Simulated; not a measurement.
**CH9BOSi: density, localisation and related maps**

```yaml
atoms:
  - { symbol: B, position_ang: [-0.7783, -0.1180, 0.6131] }
  - { symbol: O, position_ang: [0.5241, 0.6439, 1.0273] }
  - { symbol: C, position_ang: [0.7917, 1.8142, 0.2737] }
  - { symbol: H, position_ang: [-1.2404, -0.7169, 1.5417] }
  - { symbol: H, position_ang: [-1.5042, 0.5211, -0.0995] }
  - { symbol: H, position_ang: [0.5536, -0.3560, 0.2995] }
  - { symbol: Si, position_ang: [-0.2223, -1.7315, -0.7368] }
  - { symbol: H, position_ang: [1.7456, 2.2233, 0.6088] }
  - { symbol: H, position_ang: [-0.0049, 2.5446, 0.4348] }
  - { symbol: H, position_ang: [0.8491, 1.5928, -0.7980] }
  - { symbol: H, position_ang: [0.6529, -2.8264, -0.2325] }
  - { symbol: H, position_ang: [-1.6166, -2.2363, -0.8330] }
  - { symbol: H, position_ang: [0.2496, -1.3548, -2.0991] }
```

A transition-state structure; geometry: PBE0-D4/def2-TZVP.

Computed with RKS PBE0-D4/def2-TZVPP.

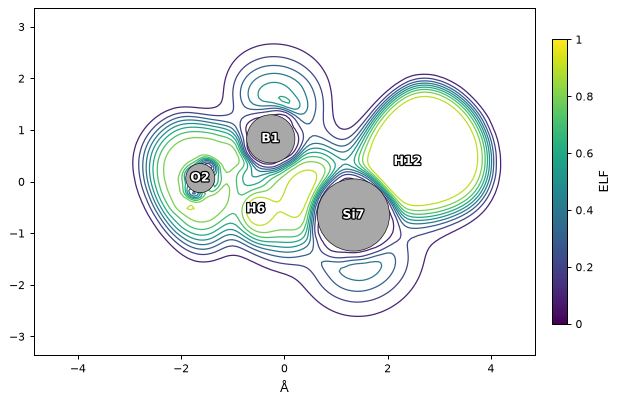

Figure 1. ELF on the plane of atoms H6, B1 and Si7. Grey discs cover the atomic cores.

Describe what can be read from this map.

- The section cuts through B, O, H and Si sites.
- O2···H6 (1.24 Å): the ELF climbs to about 0.95 towards the hydrogen, whose own shell it is.
- B–O (1.56 Å): the ELF peaks at about 0.85 between the atoms; a polar covalent bond.
- Si–B (2.18 Å): the ELF peaks at about 0.95 between the atoms, as expected for a shared electron pair.
- Si–H (1.49 Å): the ELF climbs to about 1 towards the hydrogen.
- The ELF also peaks beside O2, away from the bonds: lone-pair regions.

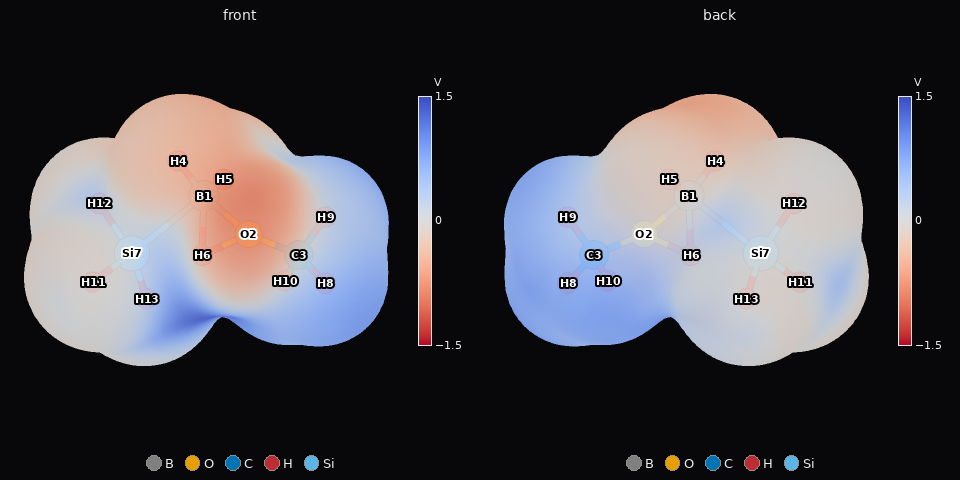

Figure 2. The electrostatic potential painted on the density surface at 0.001 e/bohr³, seen from the front and from behind; red is negative and blue positive.

Describe the electrostatic potential map.

The most negative region (about −0.9 V) lies over O2, the most positive (about +1.2 V) over H6 and Si7.

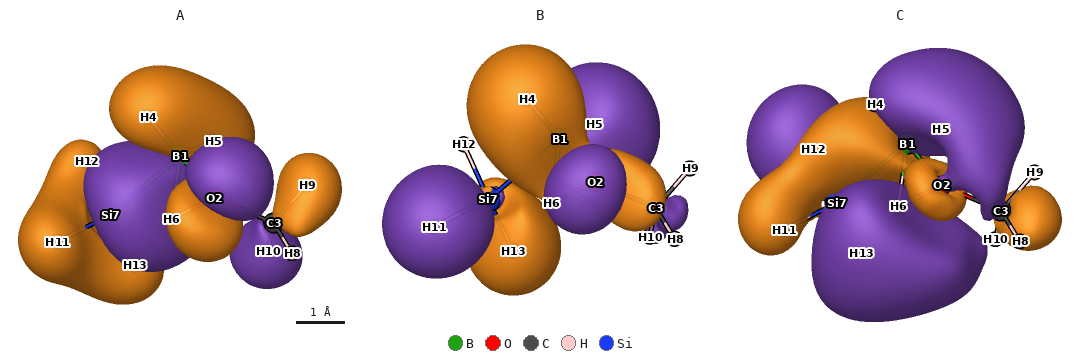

Figure 3. Three frontier orbitals at ±0.06 Å⁻³ᐟ² (orange and purple are the two phases), in no order.

Which picture is the HOMO−1, the HOMO and the LUMO?

B is the HOMO−1 (−8.99 eV). It lies mainly on B1 (about 25 %), H5 (about 20 %), H4 (about 15 %), O2 (about 10 %), Si7 (about 10 %) and H11 (about 10 %). A is the HOMO (−7.31 eV). Its weight (Hirshfeld) is mainly on O2 (about 30 %), Si7 (about 25 %) and B1 (about 20 %). C is the LUMO (−0.61 eV). It lies mainly on Si7 (about 30 %), B1 (about 20 %), H6 (about 15 %), H12 (about 10 %) and O2 (about 10 %).

What is the HOMO–LUMO gap?

6.70 eV between the orbital energies.

Timing: a run of the PBE0-D4/def2-TZVPP calculation behind this (13 atoms in its input) took 3.3 s of wall time on 4 threads of Arm Neoverse V1. Command: `dft run in.yaml --threads 4 --pin off --events-out ev --progress --plain --max-ram 9574MiB`. The host was shared, and the program was a development build.
